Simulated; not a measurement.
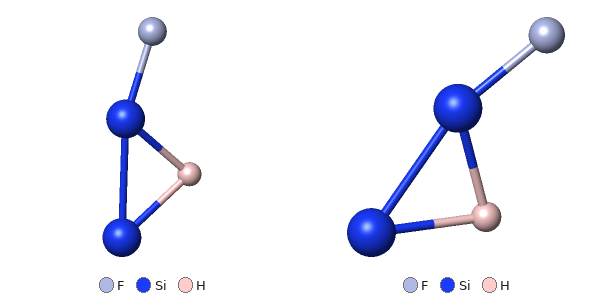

The same structure drawn twice, from different directions.

The computed structure is the end point of a PBE0-D4/def2-TZVP optimisation. No frequency run is at hand to confirm it as a minimum.

What does the picture show?

The molecule is FHSi₂. All atoms lie on one plane.

A run of the PBE0-D4/def2-TZVP calculation behind this (4 atoms in its input) took 7.5 s of wall time on 2 threads of Intel Xeon 6975P-C. The host was shared with other jobs. The program was a development build.
